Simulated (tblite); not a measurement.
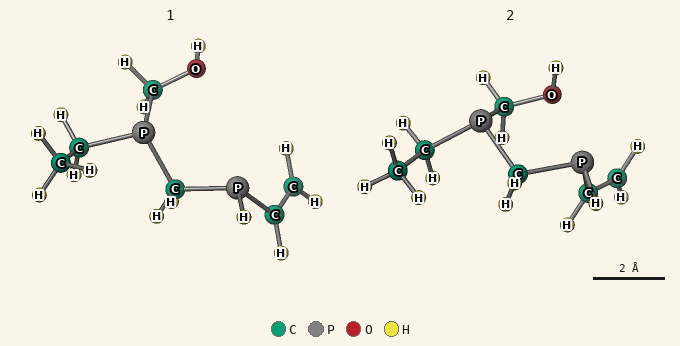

Two geometries of C6H14OP2, drawn at one scale. One is the start of a relaxation, the other its converged end. The picture is a ball-and-stick view, seen at a tilt.

The calculation used GFN2-xTB geometry optimisation, gas phase (tblite 0.8.0). 

**Which geometry has the lower energy?**

Structure 2 is the relaxed one. The atom that moves furthest after the best rigid fit is an H atom (1.77 Å). By element the largest moves are H 1.77 Å, C 1.01 Å, O 0.86 Å, P 0.73 Å. Some distances before and after: O–P 3.922 → 2.637 Å, H–P 1.457 → 1.416 Å, H–O 0.999 → 0.965 Å, C–O 1.373 → 1.403 Å. Bond angles that change, for instance: C–P–H 111.4° → 91.6°, C–P–H 106.0° → 92.0°, C–P–C 110.1° → 96.8°. Groups turn about C–O by about 125°, C–C by about 50°, C–P by about 40°. Over 228 geometry steps the energy falls by 1.569 eV.

Timing: the GFN2-xTB geometry optimisation behind this (23 atoms in its input) took 2.3 s of wall time on one thread of Arm Neoverse V1, with a peak memory of 0.18 GiB. The host was shared with other jobs, which can slow a run.
